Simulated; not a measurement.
# The 2H-WSSe bilayer (2H stacking) between two gates

Aim: screening and gap of the neutral 2H-WSSe bilayer (2H stacking) between oppositely charged gates.

Calculated with an electronic-structure code; plane-wave DFT, PBE-D3(BJ), built-in PAW.

### 1. Starting point

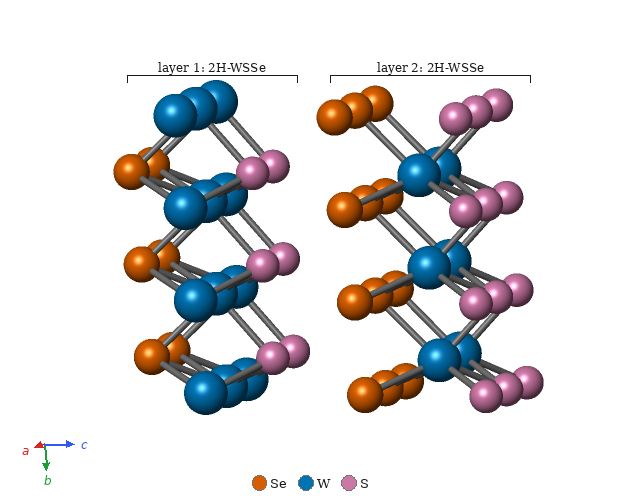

The cell as given, from the side, with the c axis across the page (selenium orange, tungsten blue, sulfur pink). 2×3×1 cells are drawn. Bonds to atoms that aren't drawn are left out. Some periodic images of atoms are drawn too.

The cell holds 6 atoms: 2 Se, 2 W and 2 S. Its edges and angles: a = 3.250 Å, b = 3.250 Å, c = 51.560 Å, α = 90.0°, β = 90.0°, γ = 120.0°. Regions: layer 1: 2H-WSSe, 3 atoms (1 Se, 1 W and 1 S); layer 2: 2H-WSSe, 3 atoms (1 Se, 1 W and 1 S). Vacuum lies along c.

### 2. Relaxing the slab

The starting cell is a guess, so the in-plane lattice and the atoms are relaxed first, with the slab cut off from its images along the normal.

The input, input.yaml:

```yaml
crystal:
  lattice:
    - [3.25, 0.0, 0.0]
    - [-1.625, 2.8145825623, 0.0]
    - [0.0, 0.0, 51.5596256159]
  atoms:
    - { symbol: Se, position: [0.3333333333, 0.6666666667, 0.400507175] }
    - { symbol: W, position: [0.0, 0.0, 0.4375656275] }
    - { symbol: S, position: [0.3333333333, 0.6666666667, 0.4704225936] }
    - { symbol: Se, position: [0.0, 0.0, 0.5295774064] }
    - { symbol: W, position: [0.3333333333, 0.6666666667, 0.5666358588] }
    - { symbol: S, position: [0.0, 0.0, 0.599492825] }
  periodic: [true, true, false]
kpoints:
  mp_grid: { grid: [12, 12, 1] }
hamiltonian:
  xc: pbe
  dispersion: d3bj
scf:
  occupations: { method: fermi_dirac, width: 0.05 }
  convergence: { dr2_threshold: 1.0e-09 }
relax:
  f_tol: 0.004
  max_steps: 90
  cell: {}
output:
  write_potential: true
  write_density: true
  volumetric_format: npy
```

On the command line:

```
$ dft run input.yaml --threads 4 --pin off --max-ram 6144MiB --backend cpu --events-out ev --progress --plain --runs-dir out
```

Numbers of over 12 decimals in the logs are rounded to 6 here.

What it wrote:

```text
Warning: relax.cell: scf.convergence.dr2_threshold = 1e-9 eV is looser than the 1.46180155347e-10 eV advised for a relaxation that steers and ends on the stress (1e-10 eV for each atom of the cell: 6, times the square of relax.cell.stress_2d_tol = 0.05 N/m over 20.3 Å (the atoms' height at the walk's start and 5 Å past either face), 2.468e-2 GPa, over a crystal's default 0.05). What an SCF threshold leaves in a stress goes as its square root, and in the free energy as the threshold itself, and one threshold admits the most on a small cell: [figures from the program's tests cut] Set scf.convergence.dr2_threshold to 1.46180155347e-10 eV or tighter. [rest of the remark cut]
Engine: dft, aarch64-unknown-linux-gnu
Pseudopotentials: kind: paw
Pseudopotential: Se, paw, valence charge 16, recommended cutoff 420 eV (normal), Se.paw
Pseudopotential: W, paw, valence charge 14, recommended cutoff 420 eV (normal), W.paw
Pseudopotential: S, paw, valence charge 6, recommended cutoff 420 eV (normal), S.paw
Functional definition: PBE
  parameter kappa = 0.804
  parameter beta = 0.066725
  exchange = pbe_x(kappa = kappa, mu = beta*pi^2/3)
  correlation = pbe_c(beta = beta)
Crystal: 6 atoms, lattice volume = 471.636 Å³
Basis set: ecut = 420 eV, 9425 PW (Γ), exchange–correlation on 48×48×720 points (8 copies of the dense FFT grid, shifted against one another)
Bands: 44, of which v1, the nominal top of the filled ones, is band 36 counted from 1 (35 counted from 0)
Symmetry: 6 space group operations
Space group: P3m1 (ITA 156), of the structure as read, at distance tolerance 7.8e-5 Å
k-points: 19 of 144 (time reversal used)
Non-local potential: Se, projectors of the file, l = 0: 2, l = 1: 2, l = 2: 3, l = 3: 1
Non-local potential: W, projectors of the file, l = 0: 3, l = 1: 2, l = 2: 2, l = 3: 1
Non-local potential: S, projectors of the file, l = 0: 2, l = 1: 2, l = 2: 2
PAW form: soft (Blöchl's): semilocal exchange-correlation on the pseudo side does not see the compensation charge
PAW one-centre angular grid: Se, 590 points (default); XC on 64 Gauss nodes
PAW one-centre angular grid: W, 590 points (default); XC on 64 Gauss nodes
PAW one-centre angular grid: S, 110 points (default); XC on 64 Gauss nodes
Initial density: superposition of atomic densities (neutral atoms: chi_scale 0, normalization atom), corrected by the library's trained network
Initial wavefunctions: pseudopotential atomic-orbital guess
Functional: x = pbe(κ = 0.804, μ = 0.219515), c = pbe(β = 0.066725)
SCF iter   1: F=—  HF=-33517.205468 eV  |F-HF|=—  |Δ(HF+E_count)|=         —  Δρ=3.16e-3  dr2=2.25e-1  ethr=1.77e-3  ⟨swp⟩=14.3  Hψ=4898  notcnv=0
preconditioner: auto → Resta (q_TF=auto, 1.995 Å⁻¹)  ε∞=2.7  [insulator: Δε(μ)=0.790 eV  Ē_g=7.770 eV  σ=0.050 eV  W_gap=1.00  n_scr=32 (ndim 8)  ℏωp=10.3 eV  f_vac=0.729  D(μ)=0.00/eV (n_scr^D=0)  ε∞_Penn≈2.7  vacuum switching on, ρ_ref=4.4e-3 e/Å³]
SCF iter   2: F=—  HF=-33517.243098 eV  |F-HF|=—  |Δ(HF+E_count)|=   3.76e-2  Δρ=3.65e-3  dr2=6.99e-1  ethr=3.12e-4  ⟨swp⟩=4.1  Hψ=1658  notcnv=0  defer=44  recentre
SCF iter   3: F=—  HF=-33517.195402 eV  |F-HF|=—  |Δ(HF+E_count)|=   4.77e-2  Δρ=1.82e-3  dr2=2.94e-2  ethr=3.12e-4  ⟨swp⟩=3.5  Hψ=1492  notcnv=0  defer=38
SCF iter   4: F=—  HF=-33517.199383 eV  |F-HF|=—  |Δ(HF+E_count)|=   3.98e-3  Δρ=6.90e-4  dr2=9.62e-3  ethr=4.08e-5  ⟨swp⟩=3.1  Hψ=1525  notcnv=0  defer=29
SCF iter   5: F=—  HF=-33517.198885 eV  |F-HF|=—  |Δ(HF+E_count)|=   4.98e-4  Δρ=2.48e-4  dr2=1.38e-3  ethr=1.34e-5  ⟨swp⟩=2.7  Hψ=1140  notcnv=0  defer=29
SCF iter   6: F=—  HF=-33517.198866 eV  |F-HF|=—  |Δ(HF+E_count)|=   1.92e-5  Δρ=1.59e-4  dr2=1.82e-4  ethr=1.92e-6  ⟨swp⟩=2.9  Hψ=1234  notcnv=0  defer=29
SCF iter   7: F=—  HF=-33517.198882 eV  |F-HF|=—  |Δ(HF+E_count)|=   1.64e-5  Δρ=8.49e-5  dr2=1.01e-4  ethr=2.52e-7  ⟨swp⟩=2.9  Hψ=1648  notcnv=0  defer=29
SCF iter   8: F=—  HF=-33517.198879 eV  |F-HF|=—  |Δ(HF+E_count)|=   3.70e-6  Δρ=3.31e-5  dr2=9.74e-6  ethr=1.40e-7  ⟨swp⟩=2.6  Hψ=1124  notcnv=0  defer=29
SCF iter   9: F=—  HF=-33517.198857 eV  |F-HF|=—  |Δ(HF+E_count)|=   2.16e-5  Δρ=1.96e-5  dr2=6.45e-6  ethr=1.35e-8  ⟨swp⟩=3.5  Hψ=1620  notcnv=0  defer=29
SCF iter  10: F=—  HF=-33517.198730 eV  |F-HF|=—  |Δ(HF+E_count)|=   1.27e-4  Δρ=6.26e-6  dr2=8.66e-7  ethr=8.96e-9  ⟨swp⟩=2.6  Hψ=1222  notcnv=0  defer=29
SCF iter  11: F=—  HF=-33517.198730 eV  |F-HF|=—  |Δ(HF+E_count)|=   2.38e-8  Δρ=2.66e-6  dr2=4.06e-8  ethr=1.20e-9  ⟨swp⟩=3.0  Hψ=1278  notcnv=0  defer=29
SCF iter  12: F=—  HF=-33517.198730 eV  |F-HF|=—  |Δ(HF+E_count)|=   5.48e-8  Δρ=8.16e-7  dr2=5.99e-9  ethr=5.64e-11  ⟨swp⟩=3.4  Hψ=1854  notcnv=0  defer=29
SCF iter  13: F=—  HF=-33517.198730 eV  |F-HF|=—  |Δ(HF+E_count)|=   8.32e-9  Δρ=3.60e-7  dr2=3.85e-9  ethr=8.32e-12  ⟨swp⟩=3.1  Hψ=1796  notcnv=0  defer=29
SCF iter  14: F=-33517.198730 eV  HF=-33517.198730 eV  |F-HF|=1.11e-9  |Δ(HF+E_count)|=   1.86e-9  Δρ=1.15e-7  dr2=2.35e-10  ethr=1.39e-12  ⟨swp⟩=11.6  Hψ=7194  notcnv=0
SCF 1 converged in 14 iterations: F = -33517.198730 eV  dr2 = 2.35e-10
  Residual-converged pass: ⟨swp⟩=1.1  Hψ=913  notcnv=0  max |occ|·‖R‖ = 7.0e-9 eV (tolerance 1.0e-8 eV)  dr2=2.35e-10  dr2_onsite=1.15e-11  max |Δocc| = 6.8e-14
  greatest PAW one-centre occupation: 1.000 electrons in one spin orbital (limit 2), on the Se atom at site 3 (counted from 0), in its partial waves of l = 2
relax step   1: F+E_penalty+E_count = -33517.19872989 eV  Δ(F+E_penalty+E_count) = +0.000e0 eV  max|allowed force component| = 2.706e0 eV/Å  Δτ_max = 0.0000 Å  P = -13.350 N/m  Ω = 471.636 Å³  fix = [c, alpha, beta]  reactions: c +0.000 N/m  (14 SCF iters, accepted)
Crystal: 6 atoms, lattice volume = 464.995 Å³
Basis set: ecut = 420 eV, 9233 PW (Γ), exchange–correlation on 48×48×720 points (8 copies of the dense FFT grid, shifted against one another)
Initial density: handed on by an earlier stage of this run
Initial wavefunctions: those handed on with the density
iter 1 solved again at ethr=6.86e-4 eV; its pass at ethr=3.10e-3 eV (dr2=4.94e-1 eV) is discarded
SCF iter   1: F=—  HF=-33518.298364 eV  |F-HF|=—  |Δ(HF+E_count)|=         —  Δρ=7.49e-3  dr2=5.03e-1  ethr=6.86e-4  ⟨swp⟩=2.1  Hψ=5644  notcnv=0
preconditioner: auto → Resta (q_TF=auto, 1.999 Å⁻¹)  ε∞=2.5  [insulator: Δε(μ)=1.043 eV  Ē_g=8.451 eV  σ=0.050 eV  W_gap=1.00  n_scr=32 (ndim 8)  ℏωp=10.3 eV  f_vac=0.738  D(μ)=0.00/eV (n_scr^D=0)  ε∞_Penn≈2.5  vacuum switching on, ρ_ref=5.2e-3 e/Å³]
SCF iter   2: F=—  HF=-33518.254699 eV  |F-HF|=—  |Δ(HF+E_count)|=   4.37e-2  Δρ=4.65e-3  dr2=2.72e-1  ethr=6.86e-4  ⟨swp⟩=3.8  Hψ=1665  notcnv=0
[...]
SCF iter   6: F=—  HF=-33518.271431 eV  |F-HF|=—  |Δ(HF+E_count)|=   2.83e-4  Δρ=3.11e-4  dr2=1.26e-3  ethr=1.80e-6  ⟨swp⟩=3.2  Hψ=1775  notcnv=0  defer=20
SCF iter   7: F=—  HF=-33518.271254 eV  |F-HF|=—  |Δ(HF+E_count)|=   1.77e-4  Δρ=1.87e-4  dr2=5.90e-4  ethr=1.75e-6  ⟨swp⟩=3.1  Hψ=1229  notcnv=0  defer=20
SCF iter   8: F=—  HF=-33518.271171 eV  |F-HF|=—  |Δ(HF+E_count)|=   8.37e-5  Δρ=6.79e-5  dr2=2.98e-5  ethr=8.19e-7  ⟨swp⟩=2.9  Hψ=1274  notcnv=0  defer=20
SCF iter   9: F=—  HF=-33518.271100 eV  |F-HF|=—  |Δ(HF+E_count)|=   7.09e-5  Δρ=1.45e-5  dr2=2.13e-6  ethr=4.14e-8  ⟨swp⟩=3.8  Hψ=1874  notcnv=0  defer=20
SCF iter  10: F=—  HF=-33518.270971 eV  |F-HF|=—  |Δ(HF+E_count)|=   1.29e-4  Δρ=9.57e-6  dr2=1.30e-6  ethr=2.95e-9  ⟨swp⟩=3.6  Hψ=1671  notcnv=0  defer=28
SCF iter  11: F=—  HF=-33518.270970 eV  |F-HF|=—  |Δ(HF+E_count)|=   1.28e-7  Δρ=3.26e-6  dr2=9.73e-8  ethr=1.80e-9  ⟨swp⟩=2.7  Hψ=1218  notcnv=0  defer=28
SCF iter  12: F=—  HF=-33518.270971 eV  |F-HF|=—  |Δ(HF+E_count)|=   6.45e-8  Δρ=9.14e-7  dr2=1.01e-8  ethr=1.35e-10  ⟨swp⟩=3.5  Hψ=1630  notcnv=0  defer=30
SCF iter  13: F=—  HF=-33518.270971 eV  |F-HF|=—  |Δ(HF+E_count)|=   5.47e-9  Δρ=5.96e-7  dr2=5.64e-9  ethr=1.40e-11  ⟨swp⟩=3.3  Hψ=1502  notcnv=0  defer=30
SCF iter  14: F=-33518.270971 eV  HF=-33518.270971 eV  |F-HF|=1.24e-10  |Δ(HF+E_count)|=  5.75e-10  Δρ=2.48e-7  dr2=7.85e-10  ethr=1.39e-12  ⟨swp⟩=11.5  Hψ=7038  notcnv=0
SCF 3 converged in 14 iterations: F = -33518.270971 eV  dr2 = 7.85e-10
relax step   3: F+E_penalty+E_count = -33518.27097055 eV  Δ(F+E_penalty+E_count) = -5.832e-2 eV  max|allowed force component| = 7.104e-2 eV/Å  Δτ_max = 0.1942 Å  P = +0.040 N/m  Ω = 461.478 Å³  energy of the carried Pulay correction = +3.732e-4 eV  fix = [c, alpha, beta]  reactions: c +0.000 N/m  (14 SCF iters, accepted)
[...]
relax step   4: F+E_penalty+E_count = -33518.27053311 eV  Δ(F+E_penalty+E_count) = +4.374e-4 eV  max|allowed force component| = 4.020e-2 eV/Å  Δτ_max = 0.0758 Å  P = +0.024 N/m  Ω = 462.750 Å³  energy of the carried Pulay correction = +3.260e-4 eV  fix = [c, alpha, beta]  (14 SCF iters, rejected (line search))
[...]
relax step   5: F+E_penalty+E_count = -33518.27240513 eV  Δ(F+E_penalty+E_count) = -1.435e-3 eV  max|allowed force component| = 4.858e-3 eV/Å  Δτ_max = 0.0271 Å  P = +0.044 N/m  Ω = 462.293 Å³  energy of the carried Pulay correction = +3.429e-4 eV  fix = [c, alpha, beta]  reactions: c +0.000 N/m  (12 SCF iters, accepted)
[...]
relax step   6: F+E_penalty+E_count = -33518.27246290 eV  Δ(F+E_penalty+E_count) = -5.777e-5 eV  max|allowed force component| = 2.986e-3 eV/Å  Δτ_max = 0.0090 Å  P = -0.011 N/m  Ω = 462.469 Å³  energy of the carried Pulay correction = +3.364e-4 eV  fix = [c, alpha, beta]  reactions: c -0.000 N/m  (11 SCF iters, accepted)
Initial wavefunctions: pseudopotential atomic-orbital guess (no wavefunctions were taken with the density)
iter 1 solved again at ethr=1.74e-7 eV; its pass at ethr=3.10e-3 eV (dr2=1.25e-4 eV) is discarded
SCF iter   1: F=—  HF=-33518.272228 eV  |F-HF|=—  |Δ(HF+E_count)|=         —  Δρ=1.57e-5  dr2=1.63e-7  ethr=1.74e-7  ⟨swp⟩=7.1  Hψ=9670  notcnv=0
preconditioner: auto → Resta (q_TF=auto, 2.001 Å⁻¹)  ε∞=2.5  [insulator: Δε(μ)=1.009 eV  Ē_g=8.571 eV  σ=0.050 eV  W_gap=1.00  n_scr=32 (ndim 8)  ℏωp=10.4 eV  f_vac=0.744  D(μ)=0.00/eV (n_scr^D=0)  ε∞_Penn≈2.5  vacuum switching on, ρ_ref=5.3e-3 e/Å³]
SCF iter   2: F=—  HF=-33518.272076 eV  |F-HF|=—  |Δ(HF+E_count)|=   1.52e-4  Δρ=8.05e-6  dr2=4.49e-8  ethr=2.27e-10  ⟨swp⟩=4.6  Hψ=2382  notcnv=0
SCF iter   3: F=—  HF=-33518.272076 eV  |F-HF|=—  |Δ(HF+E_count)|=   3.04e-8  Δρ=1.72e-6  dr2=4.74e-8  ethr=6.23e-11  ⟨swp⟩=3.1  Hψ=1760  notcnv=0
SCF iter   4: F=—  HF=-33518.272076 eV  |F-HF|=—  |Δ(HF+E_count)|=   3.18e-9  Δρ=8.24e-7  dr2=1.03e-8  ethr=6.23e-11  ⟨swp⟩=3.1  Hψ=1270  notcnv=0
SCF iter   5: F=-33518.272076 eV  HF=-33518.272076 eV  |F-HF|=6.91e-10  |Δ(HF+E_count)|=  2.76e-10  Δρ=3.61e-7  dr2=6.75e-10  ethr=1.39e-12  ⟨swp⟩=16.5  Hψ=8083  notcnv=0
SCF 7 converged in 5 iterations: F = -33518.272076 eV  dr2 = 6.75e-10
relax step   7: F+E_penalty+E_count = -33518.27207598 eV  Δ(F+E_penalty+E_count) = +3.869e-4 eV  max|allowed force component| = 2.928e-3 eV/Å  Δτ_max = 0.0000 Å  P = -0.006 N/m  Ω = 462.469 Å³  fix = [c, alpha, beta]  reactions: c -0.000 N/m  stress off target by 6.11e-3 N/m on what of the cell is left free  SCF on the basis re-selected at this cell (its energy is not comparable with the rows above)  (5 SCF iters)
basis re-selected at this cell: Δ(F+E_penalty+E_count) = +3.869e-4 eV, ΔP = +0.005 N/m vs the last step (what re-selecting the basis moved, of the pressure what is left beyond the Pulay correction that the steps carried, after the strain that the cell walked since its last selection, with what the two solves' SCF thresholds leave and, on support functions, any second-order correction that the steps lacked; it is no m [...]
SCF converged after 5 iterations
Free energy (F): -33518.272076 eV
Harris-Foulkes:  -33518.272076 eV  (|F-HF|=6.91e-10)
Internal energy: -33518.272074 eV  (E = F + TS)
E sigma→0 (E₀):  -33518.272075 eV
Entropy (-TS):   -0.000002 eV (-0.000 meV/atom)
Fermi energy:    -4.513479 eV
--- Per-component energies (eV) ---
  E_band       = -2284.516253
  E_kinetic    = 1356.262425
  E_local      = -478204.583502  (includes V_loc(G=0)·N_el)
  E_nonlocal   = -1132.740684
  E_hartree    = 238185.701420
  E_xc         = -938.876848
  E_vxc        = -852.059170  (∫ρ·V_xc dr)
  E_paw        = -22148.535247  (= ΣΔE_a)
  E_vpaw       = 177.207223  (= ΣTr[D̂ρ^β])
  E_aug_tail   = -0.001324  (compensation charges beyond the density's cutoff)
  E_ewald      = 229366.824214
  E_disp       = -2.322528  (pairwise vdW)
  E_smearing   = -0.000002  (= −TS)
  E_closure    = 0.000000  (closes the sum)
  Σ components = -33518.272076   (vs F -33518.272076, Δ=0.00e0)
--- Forces (eV/Å), atoms counted from 1 ---
  atom   1  Se     0.00000000    -0.00000000     0.00256548
  atom   2  W      0.00000000     0.00000000    -0.00156302
  atom   3  S      0.00000000     0.00000000    -0.00260134
  atom   4  Se     0.00000000     0.00000000     0.00292786
  atom   5  W     -0.00000000    -0.00000000     0.00120641
  atom   6  S      0.00000000     0.00000000    -0.00253620
  max |Σ_I F_I| component: 8.14e-7 eV/Å
--- 2D stress c σ (N/m, compression-positive) ---
       -0.006115       0.000000       0.000000
        0.000000      -0.006115       0.000000
        0.000000       0.000000      -0.000000
  P = ½ c Tr σ = -0.0061 N/m
--- Band table (eV; the first three rows and the last of 19) ---
  k-point 0: bands = [... 32 lower, -6.2861, -6.2861, -5.6723, -4.9819, -2.7659, -2.7659, -2.5018, -2.5018, ... 4 higher]
  k-point 1: bands = [... 32 lower, -6.4417, -6.3671, -5.6727, -5.1110, -2.9278, -2.8202, -2.7260, -2.4740, ... 4 higher]
  k-point 2: bands = [... 32 lower, -6.7112, -6.5329, -5.9617, -5.4592, -3.4941, -2.9657, -2.9566, -2.5573, ... 4 higher]
  k-point 18: bands = [... 32 lower, -7.9715, -7.4424, -5.7348, -5.0858, -3.8981, -3.2473, -2.8236, -1.9404, ... 4 higher]
  the weakly bound empty levels are not read free of the cell's end (no_gap_told)
--- Relaxed structure (6 steps of the walk, 5 accepted, 1 SCFs on fresh bases) ---
  F+E_penalty+E_count = -33518.27207598 eV   max|allowed force component| = 2.928e-3 eV/Å   (the final SCF, on the basis selected at the relaxed cell)
  cell:  # Å, volume = 462.4692 Å³
    - [3.218261, 0.0, 0]
    - [-1.609130, 2.787095, 0]
    - [0, 0, 51.5596256159]
  atoms:
    - { symbol: Se, position: [0.333333, 0.666667, 0.407999] }
    - { symbol: W, position: [0, -2.775557561562891e-17, 0.441334] }
    - { symbol: S, position: [0.333333, 0.666667, 0.471235] }
    - { symbol: Se, position: [0, -2.775557561562891e-17, 0.529020] }
    - { symbol: W, position: [0.333333, 0.666667, 0.562340] }
    - { symbol: S, position: [0, -2.775557561562891e-17, 0.592274] }
```

It took 97 s on 4 threads of Arm Neoverse V1, shared host; peak memory 1.1 GiB; 6.2 min of CPU time.

Relaxation path:

```csv
step,energy less that of the first step (eV),largest force component (eV/Å),volume (Å³)
1,0.0000,2.7061,471.64
2,-1.0139,0.9361,464.99
3,-1.0722,0.0710,461.48
4,-1.0718,0.0402,462.75
5,-1.0737,0.0049,462.29
6,-1.0737,0.0030,462.47
7*,-1.0733,0.0029,462.47
```

Relaxation steps marked * repeat the geometry before them on a plane-wave basis chosen anew for their cell, so energy and pressure can jump there. Relaxation step 4 was tried and not accepted.

Forces are held to the 6 operations that the run works with; a distortion that breaks them can't arise in this run.

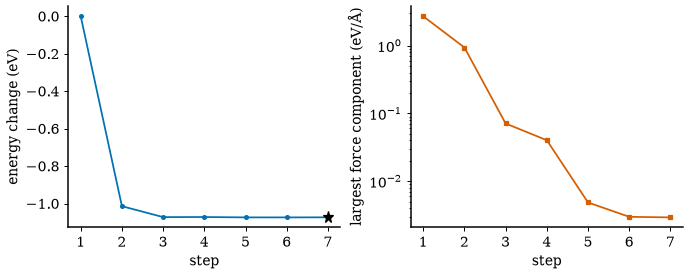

Energy and largest force along the relaxation. Stars mark steps on a basis chosen anew.

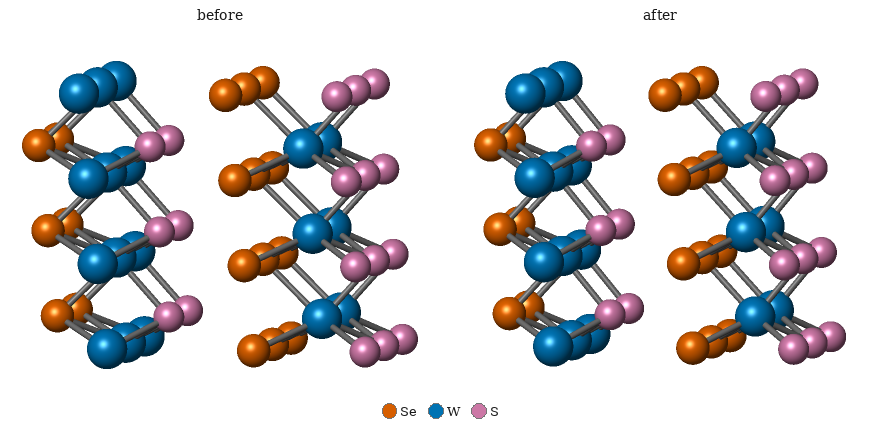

The structure before and after the relaxation, drawn at the same scale. Bonds to atoms that aren't drawn are left out.

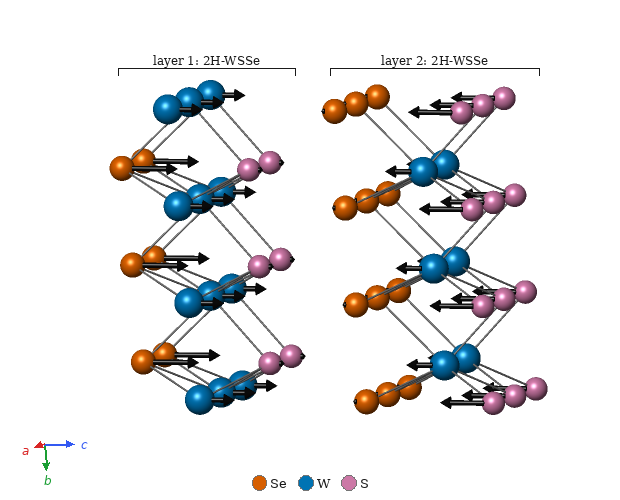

Displacements in the relaxation, exaggerated, measured against the changing cell; the longest in the cell stands for 0.39 Å. Bonds to atoms that aren't drawn are left out. 2×3×1 cells are drawn. Some periodic images of atoms are drawn too.

```csv
cell as run,before,after,change
a (Å),3.250,3.218,-1.0 %
b (Å),3.250,3.218,-1.0 %
```

The atoms that moved most (Å, along periodic axes as changes of fractional coordinates times the final cell, across vacuum about the mean position):

```csv
atom,dx,dy,dz,length
Se1,0.000,0.000,0.386,0.386
S6,0.000,0.000,-0.372,0.372
W5,0.000,0.000,-0.222,0.222
W2,0.000,0.000,0.194,0.194
S3,0.000,0.000,0.042,0.042
Se4,0.000,0.000,-0.029,0.029
```

The relaxed structure:

```xyz
6
Lattice="3.2183 0.0000 0.0000 -1.6091 2.7871 0.0000 0.0000 0.0000 51.5596" Properties=species:S:1:pos:R:3
Se    0.0000    1.8581   21.0363
W     0.0000    0.0000   22.7550
S     0.0000    1.8581   24.2967
Se    0.0000    0.0000   27.2761
W     0.0000    1.8581   28.9940
S     0.0000    0.0000   30.5374
```

The lattice constant a goes from 3.250 to 3.218 Å.

(Continued in part 2 of 3.)

[Logs are printed without paths, hosts, clocks, repeated set-up lines and the standing remarks that a program may print on its own settings, such as how far it seeks lower states.]

[Hosts, paths, dates, database ids (printed as entryN), source tags and the programs' standing remarks are cut or masked in the printed files.]

[Maps of the electrostatic potential energy from the program leave out the sawtooth potential of an applied field or a dipole correction, so their vacuum need not be flat; planar profiles and work functions include it.]
